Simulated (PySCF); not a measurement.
## NMR shielding calculation of C5H2F3NO

C5H2F3NO, SMILES NC(=O)C#CC(F)=C(F)F, computed with GIAO PBE0/pcSseg-1 NMR shielding, non-relativistic, gas phase (PySCF 2.14.0).

The geometry comes from this level: GFN2-xTB, MD frame at 1000 fs, 300 K. It belongs to a series of runs on one base structure; here: MD frame at 1000 fs, 300 K. Figures and captions count atoms from 1; the log counts them from 0 in places.

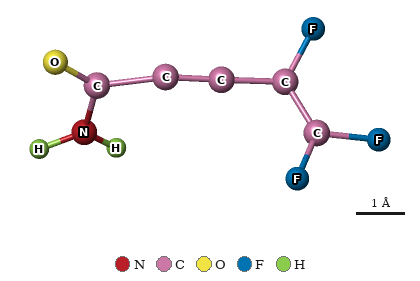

**Figure 1.** The structure as given in the input (ball-and-stick view, seen on its broad side).

Key numbers

| quantity | value |
| --- | --- |
| outcome | converged |
| total energy | −620.416527 hartree |
| HOMO | −7.60 eV |
| LUMO | −2.16 eV |
| dipole moment | 4.09 D |
| isotropic shielding, N | 134.4 ppm |
| isotropic shielding, C | 7.2 to 109.2 ppm |
| isotropic shielding, O | −138.6 ppm |
| isotropic shielding, F | 231.6 to 356.5 ppm |
| isotropic shielding, H | 25.9 to 26.9 ppm |
| hardware | 1 CPU thread, shared host |
| wall time | 64 s |
| peak memory | 0.83 GiB |

Input
```
{"job": {"kind": "nmr", "xc": "PBE0", "basis": "pcSseg-1", "pop": false}, "charge": 0, "multiplicity": 1}
N      2.003400    -1.043300    -1.092500
C      1.927700    -0.786300     0.218500
O      2.934800    -0.519800     0.886500
C      0.528400    -0.596000     0.632700
C     -0.667800    -0.581200     0.651500
C     -2.041300    -0.636500     0.657200
F     -2.636300    -1.537000     1.466400
C     -2.695600     0.346300     0.021000
F     -4.037700     0.342200    -0.060200
F     -2.219600     1.482400    -0.460000
H      1.219000    -1.330500    -1.596700
H      2.927200    -0.941700    -1.505700
```

The first line tells a small driver script what to run in PySCF; the rest is the geometry in Å.

Run as:
```bash
OMP_NUM_THREADS=1 python <driver script> task.json out
```

Log
```
coarse grid: 12080 points
cycle   1  E = -620.0715121026  dE =  2.085e+00  |g| = 1.150e+00  |ddm| = 3.672e+00
cycle   2  E = -617.0074348201  dE =  3.064e+00  |g| = 3.182e+00  |ddm| = 3.642e+00
cycle   3  E = -620.1702796504  dE = -3.163e+00  |g| = 7.945e-01  |ddm| = 3.250e+00
cycle   4  E = -620.3196264631  dE = -1.493e-01  |g| = 2.149e-01  |ddm| = 8.072e-01
cycle   5  E = -620.3214571301  dE = -1.831e-03  |g| = 2.059e-01  |ddm| = 4.054e-01
cycle   6  E = -620.3304368201  dE = -8.980e-03  |g| = 6.857e-02  |ddm| = 1.821e-01
cycle   7  E = -620.3314017817  dE = -9.650e-04  |g| = 2.191e-02  |ddm| = 6.477e-02
cycle   8  E = -620.3314930301  dE = -9.125e-05  |g| = 5.914e-03  |ddm| = 1.842e-02
cycle   9  E = -620.3315007599  dE = -7.730e-06  |g| = 1.993e-03  |ddm| = 7.324e-03
final grid: 123800 points
cycle  10  E = -620.4164930177  dE = -1.911e-05  |g| = 1.329e-02  |ddm| = 5.323e-02
cycle  11  E = -620.4163788386  dE =  1.142e-04  |g| = 2.788e-02  |ddm| = 3.698e-02
cycle  12  E = -620.4165260119  dE = -1.472e-04  |g| = 2.131e-03  |ddm| = 2.668e-02
cycle  13  E = -620.4165268373  dE = -8.255e-07  |g| = 4.703e-04  |ddm| = 1.922e-03
cycle  14  E = -620.4165268643  dE = -2.694e-08  |g| = 1.845e-04  |ddm| = 5.060e-04
cycle  15  E = -620.4165268683  dE = -3.993e-09  |g| = 1.238e-04  |ddm| = 2.015e-04
cycle  16  E = -620.4165268720  dE = -3.704e-09  |g| = 1.767e-05  |ddm| = 9.253e-05
cycle  17  E = -620.4165268720  dE = -5.502e-11  |g| = 8.546e-06  |ddm| = 2.215e-05
```

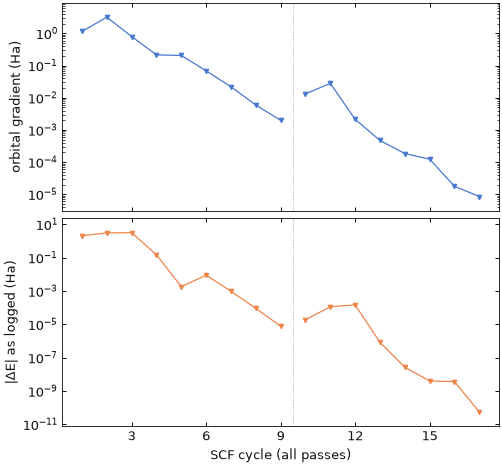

**Figure 2.** Convergence of the self-consistent field: orbital gradient and size of the energy change against the SCF cycle. The dotted line marks the change from a coarse to the final integration grid. The first 9 cycles use a coarse grid, the final grid takes over at cycle 10, and the field converges after 17 cycles in all.

```
converged SCF energy = -620.4165268720

GIAO shielding tensors (ppm)
atom      isotropic    diamagn.    paramagn.     s11        s22        s33       span
  0 N      134.419     325.829    -191.410     24.359    140.139    238.758    214.399
  1 C       26.516     249.604    -223.088    -80.505     66.768     93.285    173.790
  2 O     -138.602     399.324    -537.926   -461.762   -276.525    322.481    784.243
  3 C       76.157     253.980    -177.823      2.141     31.629    194.701    192.560
  4 C      109.235     264.079    -154.844     22.980     38.290    266.436    243.456
  5 C       64.750     252.945    -188.195     24.641     71.468     98.141     73.500
  6 F      356.468     467.326    -110.859    303.115    373.156    393.132     90.017
  7 C        7.213     246.792    -239.580    -57.675     23.199     56.114    113.788
  8 F      231.586     468.139    -236.552    172.252    253.037    269.470     97.219
  9 F      267.553     475.601    -208.048    233.254    276.674    292.732     59.478
 10 H       26.861      35.500      -8.640     22.932     26.521     31.129      8.197
 11 H       25.921      29.791      -3.871     21.716     22.672     33.374     11.659
```

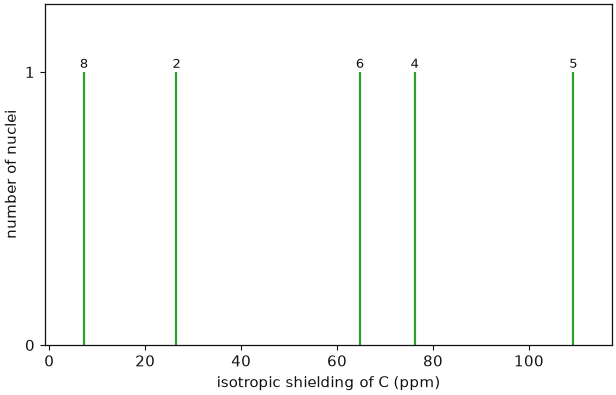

**Figure 3.** Isotropic shieldings of the carbon nuclei in this fixed geometry, labelled by atom number; shielding grows to the right, so chemical shift grows to the left. The least shielded is C8 (7.2 ppm), the most shielded C5 (109.2 ppm).

Hardware: one thread of Intel Xeon at 2.5 GHz. The machine was shared with other jobs.
